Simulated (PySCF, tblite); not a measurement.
**C3H11NOSi3: geometry, infrared bands and NMR shifts**

Aim: predict the infrared bands and NMR shifts of C3H11NOSi3 (`C[SiH2]O[Si@H]1C=C[SiH2]N1`).

Programs: tblite 0.8.0 and PySCF 2.14.0, with density-fitted response routines of our own. Each step states its level of theory. These are calculated values for one molecule in the gas phase, unless marked as measured. Atoms count from 0, in the outputs and in this text.

### 1 The starting structure

19 atoms, charge 0, multiplicity 1; geometry from: force field or distance geometry start.

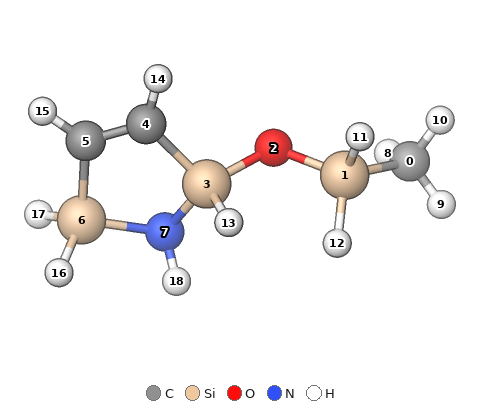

As it starts; carbon grey, silicon light orange, oxygen red, nitrogen blue, hydrogen white, atoms numbered; sticks join atoms by distance.

### 2 Relaxing the molecule with GFN2-xTB

The job: settings as JSON, then the geometry in Å.

```
{"job": {"kind": "relax", "xc": "GFN2-xTB", "basis": "xTB"}, "charge": 0, "multiplicity": 1}
C      3.746100     0.560900    -0.664600
Si     2.283700    -0.533800    -0.320500
O      1.021700     0.443000     0.251700
Si    -0.523100    -0.270400     0.007800
C     -1.534400    -0.260500     1.534200
C     -2.790600     0.087800     1.327200
Si    -3.132200     0.456900    -0.444500
N     -1.468900     0.680000    -1.133000
H      3.427700     1.612000    -0.743500
H      4.205600     0.269800    -1.618000
H      4.496500     0.388600     0.130400
H      2.653600    -1.506000     0.743200
H      1.825800    -1.267400    -1.487400
H     -0.330100    -1.657000    -0.454000
H     -1.147100    -0.503700     2.520300
H     -3.553300     0.161600     2.115800
H     -3.868800    -0.619500    -1.115800
H     -3.877300     1.710700    -0.549400
H     -1.444600     0.256300    -2.092200
```

The run is started by

```console
> OMP_NUM_THREADS=1 python probes_run.py task.json out
```

One launch serves the whole session: the jobs run in the order shown.

**Question.** This job is followed by: GFN2-xTB harmonic vibrations, gas phase; GIAO PBE0/pcSseg-1 NMR shielding, non-relativistic, gas phase. What will the session give for the following? strongest single infrared mode (GFN2-xTB); zero-point energy (GFN2-xTB); 13C shifts against TMS (PBE0/pcSseg-1); 1H shifts against TMS (PBE0/pcSseg-1, means over atoms taken as alike); 29Si shifts against TMS (PBE0/pcSseg-1); 17O shifts against H2O (PBE0/pcSseg-1); 15N shifts against NH3 (PBE0/pcSseg-1).

As calculated:

| quantity | value |
| --- | --- |
| strongest single infrared mode (GFN2-xTB) | 1052 cm⁻¹, 702 km/mol |
| zero-point energy (GFN2-xTB) | 81.4 kcal/mol |
| 13C shifts against TMS (PBE0/pcSseg-1) | 159.1, 156.0, -0.4 ppm |
| 1H shifts against TMS (PBE0/pcSseg-1, means over atoms taken as alike) | 7.44, 7.42, 5.32, 5.27, 5.25, 5.22, 5.14, 0.42, 0.24 ppm |
| 29Si shifts against TMS (PBE0/pcSseg-1) | -21.1, -27.8, -36.3 ppm |
| 17O shifts against H2O (PBE0/pcSseg-1) | 68.9 ppm |
| 15N shifts against NH3 (PBE0/pcSseg-1) | 27.2 ppm |

What this shows: The optimisation took 183 steps and gained 1.052 eV; among the close pairs (by a distance rule), O2–Si3 changed most, from 1.719 to 1.626 Å. All 51 modes are real, so the xTB geometry is a minimum. The strongest single mode, at 1052 cm⁻¹, moves mainly O2. Unscaled tight-binding wavenumbers are off by several per cent, some by more. Its intensities can rank the bands wrongly.

Wall time with 19 atoms in the input: PBE0/pcSseg-1 NMR shielding in PySCF, 79 s, on one thread of Arm Neoverse N1. The hosts were shared, so the times are rough.
